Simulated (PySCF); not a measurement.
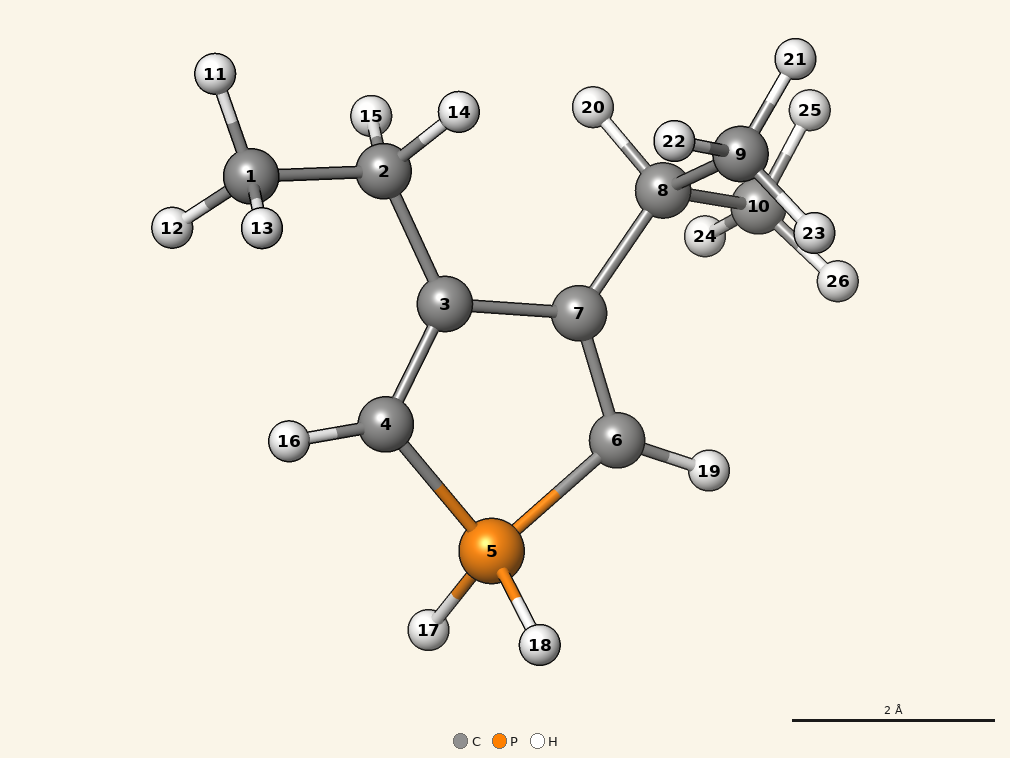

Atoms carry their numbers in the input. Charge +1, singlet. The computed structure is the end point of a PBE0-D3(BJ)/def2-SVP optimisation. No frequency run is at hand to confirm it as a minimum.

Give these bond angles: C1–C2–H14, C1–C2–H15, C2–C1–H11, C2–C1–H13, C2–C3–C7, C3–C7–C8, C4–P5–H18, C6–C7–C8, C7–C8–H20, C8–C9–H21, C8–C10–H25, C9–C8–C10.

```
     angle  degrees
 C1–C2–H14    110.7
 C1–C2–H15    110.4
 C2–C1–H11    110.1
 C2–C1–H13    111.6
  C2–C3–C7    121.3
  C3–C7–C8    121.4
 C4–P5–H18    114.6
  C6–C7–C8    124.1
 C7–C8–H20    107.0
 C8–C9–H21    109.6
C8–C10–H25    109.8
 C9–C8–C10    111.1
```

The PBE0-D3(BJ)/def2-SVP geometry optimisation behind this (26 atoms in its input) took 5 min of wall time on one thread of Arm Neoverse V2, with a peak memory of 0.93 GiB. The host was shared with other jobs.
